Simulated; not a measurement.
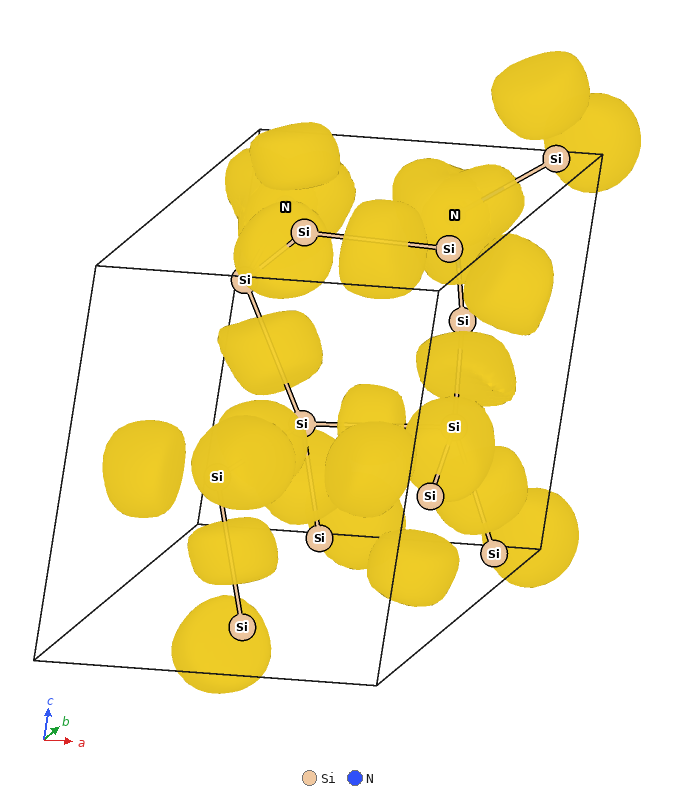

Si$_{5}$N. Isosurface of the electron localisation function at 0.75 (yellow), seen at an oblique angle. Only the valence region is drawn (cores and ρ < 0.01 e/Å³ removed). Sticks mark near contacts.

Space group P1; a cell that goes back to a database of computed crystals (as listed there, or changed since), not necessarily the ambient phase; a generated structure, not necessarily the stable one; changed on purpose from its base cell (volume × 0.88, shape and atoms relaxed); computed pressure about 13 GPa in this cell.

Computed with DFT PBE, scalar-relativistic, plane waves, PAW.

Core electrons are frozen (PAW), and the valence fields are smoothed inside the atomic spheres.

```xyz
12
Lattice="5.5750 -0.0651 -0.0783 0.3064 5.6594 0.0457 0.7261 2.0671 5.5517" Properties=species:S:1:pos:R:3 pbc="T T T"
Si    5.2878    5.2258    0.0082
Si    2.4739    5.2090    0.1073
Si    5.6453    2.3887    2.0142
Si    2.3276    2.1177    2.2482
Si    2.6209    1.8199   -0.0192
Si    5.6604    3.9287    5.3784
Si    4.5058    6.6578    3.1316
Si    1.7758    5.0131    4.2615
Si    5.1158    4.6343    2.2351
Si    2.7593    4.3883    2.2583
N     4.5860    6.5936    4.8469
N     1.8008    6.6808    4.8048
```

Question: Describe the localisation domains.

Answer: The ELF exceeds this value in 17 regions between bonded Si–Si atoms (shared pairs) and two regions on N in which the atom's valence shell and bonds are merged, counted in one cell of 12 atoms. Regions shared between cells count once. Profiles from the grid: Si–N (1.72 Å): the ELF peaks at about 0.90 between the atoms: a polar covalent bond. Si–Si (2.27 Å): the ELF peaks at about 0.95 between the atoms (a shared electron pair).

Timing: the PBE fixed-volume relaxation behind this (12 atoms in its input) needed 4.7 min (wall time) on one thread of AMD EPYC 9R45 (Zen 5), with a peak memory of 0.83 GiB. Launch command: `dft run input.yaml --threads 1 --pin off --max-ram 2560MiB --backend cpu --events-out ev --progress --plain --runs-dir out`. The host was shared, and the program was a development build.
